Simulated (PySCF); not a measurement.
C$_{8}$H$_{7}$F (SMILES C=CC1=CC(=C)/C1=C/F)

Input file:

```
{"job": {"kind": "uv", "xc": "PBE0", "basis": "def2-SVPD", "nstates": 6, "ntriplets": 2}, "charge": 0, "multiplicity": 1}
C      2.550505     1.211785    -0.012772
C      2.062420     0.001336    -0.279134
C      0.683050    -0.370261    -0.194207
C      0.022303    -1.544481    -0.427053
C     -1.280954    -0.971701    -0.094876
C     -2.534070    -1.396273    -0.044119
C     -0.581432     0.321153     0.166095
C     -1.036535     1.498967     0.551942
F     -0.261430     2.583568     0.746003
H      1.921151     2.026256     0.296683
H      3.602581     1.422770    -0.097630
H      2.724053    -0.799465    -0.589124
H      0.327780    -2.525789    -0.736519
H     -2.788139    -2.413495    -0.289269
H     -3.341613    -0.745429     0.242181
H     -2.077268     1.710003     0.750389
```

Run with:

```sh
OMP_NUM_THREADS=1 python probes_run.py task.json out
```

Geometry: GFN2-xTB.

The calculation used PBE0/def2-SVPD, SCF density, gas phase in PySCF.

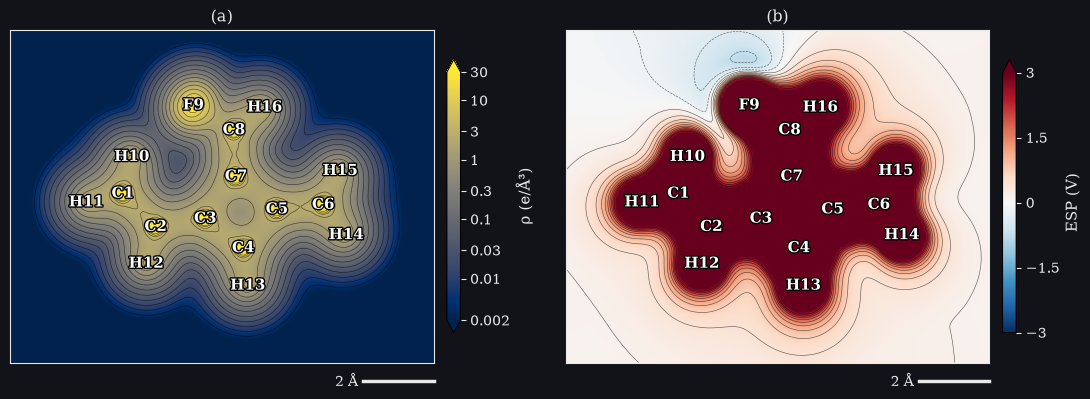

Figure 1. (a) total electron density; (b) molecular electrostatic potential on the molecular plane.

> Describe what can be read from this map.

- Atoms in the plane: C, F and H.
- C–C (1.32 Å): the density is about 2.3 e/Å³ at the midpoint.
- C–F (1.35 Å): ρ is about 2.2 e/Å³ halfway, with its minimum of 1.7 e/Å³ about 0.5 Å from C.
- C–H (1.07 Å): ρ is about 2 e/Å³ halfway.
- C–C (1.37 Å): ρ is about 2.2 e/Å³ halfway.
- C–C (1.43 Å): ρ is about 1.9 e/Å³ halfway.
- In this plane, outside the dense part of the molecule, the potential is most negative (−0.8 V) near F9.

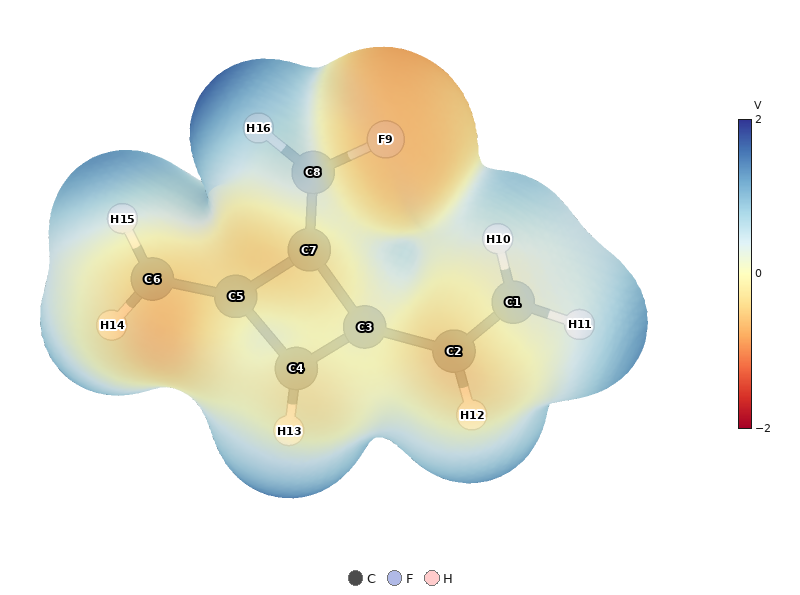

Figure 2. The molecular electrostatic potential painted on the density surface at 0.004 e/bohr³, seen at a tilt; red is negative and blue positive.

> Describe the electrostatic potential map.

The most negative region (about −0.8 V, or −18 kcal/mol for a unit charge) lies over F9, the most positive (about +1.6 V, or +37 kcal/mol for a unit charge) over H13 and H16.

> How polar is the molecule by this calculation?

Its dipole moment is 1.19 D.

Run time: the TDDFT PBE0/def2-SVPD run behind this (16 atoms in its input) needed 33 s on one thread of Intel Xeon 6975P-C, with a peak memory of 0.93 GiB. The host was shared with other jobs, which can slow a run.
